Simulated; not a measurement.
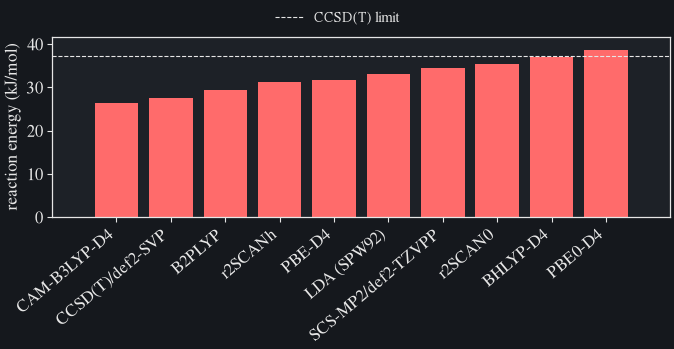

Electronic reaction energy of SnHBrCl₂ ([Cl][SnH]([Cl])[Br]) + HF (F) → SnHBrClF ([F][SnH]([Cl])[Br]) + HCl (Cl) (SMILES in brackets) at several levels (functionals in def2-TZVPP unless a basis is named), isolated molecules at PBE0-D4 triple-zeta geometries, minima by their frequencies, no zero-point or thermal terms. The line is frozen-core CCSD(T) at the basis limit (MP2 extrapolated from triple and quadruple zeta, plus CCSD(T) less MP2 in a smaller set). B2PLYP holds a correlation term that converges slowly with the basis, so part of the distance to the limit is basis error. No dispersion term is added to B2PLYP, r2SCANh and r2SCAN0. The distance of CCSD(T)/def2-SVP and SCS-MP2/def2-TZVPP to the limit includes basis error. Core potentials past Kr.

Question: What range do the values span, the line included?

Answer: From 26.4 kJ/mol (CAM-B3LYP-D4) to 38.6 kJ/mol (PBE0-D4).

Question: What do zero-point energy and temperature add?

Answer: Zero-point change −5.0 kJ/mol; at 298.15 K and 1 bar the CCSD(T) limit plus thermal terms gives an enthalpy of reaction of 31.4 and a free energy of 30.7 kJ/mol (harmonic PBE0-D4 modes, ideal gas).

Known limits of this run: no scalar relativity up to krypton; outer-core shells are correlated without core-valence functions, which makes the correlated values less sure; spin-orbit coupling is left out, and with Sn it can shift these values.
